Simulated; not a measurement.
ThSb₂ (space group P-3m1, No. 164): the end point of a relaxation at fixed volume with DFT LDA, scalar-relativistic, plane waves, PAW; the starting structure was generated, so it need not be a known form of this composition.

```
CELL_PARAMETERS angstrom
4.36001 0.00000 0.00000
-2.18000 3.77588 0.00000
0.00000 0.00000 8.49987
ATOMIC_POSITIONS crystal
Th 0.00000 0.00000 0.00000
Sb 0.33333 0.66667 0.21321
Sb 0.66667 0.33333 0.78679
```

Describe the stacking along c, naming the columns A, B, C as they first turn up.

Th(A) – Sb(B) – Sb(C) (three layers in 8.50 Å).

Sb layers alone: BC, the hexagonal type.

Th: one octahedral site in each hexagonal cell. One of the two gaps between Sb layers is empty, 4.88 Å wide.

Polytype symbol 1T, the symbol of a layered MX2 polytype (number of slabs in the repeat and lattice).

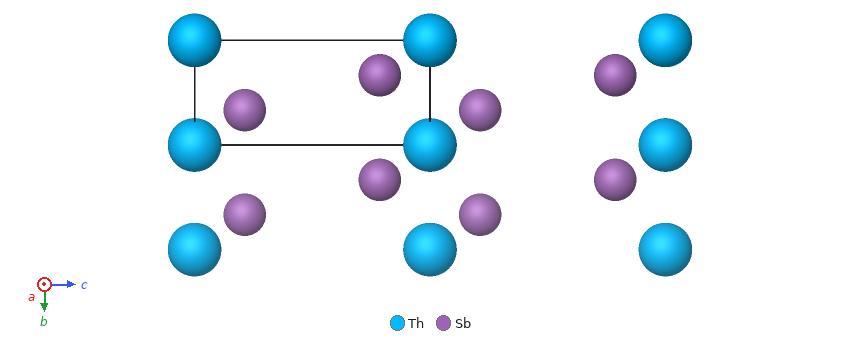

Projection along an edge of the hexagonal mesh, stacking direction c to the right. Every atom sits on one of the three columns of the mesh; call them A, B, C in the order in which they first turn up. The sequence starts with the first layer at or above the cell's origin.

Time and hardware: the LDA fixed-volume relaxation behind this (3 atoms in its input) took 38 s (wall time) on 4 threads (processor not recorded). The command was `dft run input.yaml --threads 4 --pin off --max-ram 4096MiB --backend cpu --events-out ev --progress --plain --runs-dir out`. The program was a development build.
